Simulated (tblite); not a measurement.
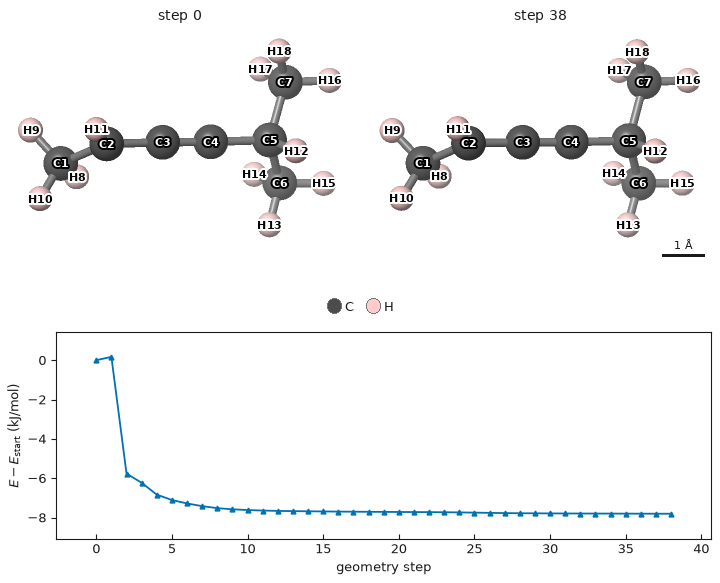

First and last geometry of a relaxation of C₇H₁₁ (multiplicity 2), with the history of the run. Style: ball-and-stick. Shown at a tilt.

These are results of tblite 0.8.0, GFN2-xTB geometry optimisation, gas phase, not measurements. 

> Read the history and describe the run.

It converged. The atom that moves furthest after the best rigid fit is H8 (0.062 Å). By element the largest moves are H 0.062 Å, C 0.056 Å. Near-neighbour distances that change, for instance: C2–C3 1.402 → 1.358 Å, C4–C5 1.473 → 1.449 Å, C5–C7 1.520 → 1.535 Å, C2–H11 1.093 → 1.080 Å. Among the angles between lasting bonds that change: H9–C1–H10 109.0° → 106.9°. Over 38 geometry steps the energy falls by 7.81 kJ/mol.

Time and hardware: the GFN2-xTB geometry optimisation behind this (18 atoms in its input) took 0.17 s of wall time on one thread of Arm Neoverse V2, with a peak memory of 0.18 GiB. The host was shared with other jobs, which can slow a run.
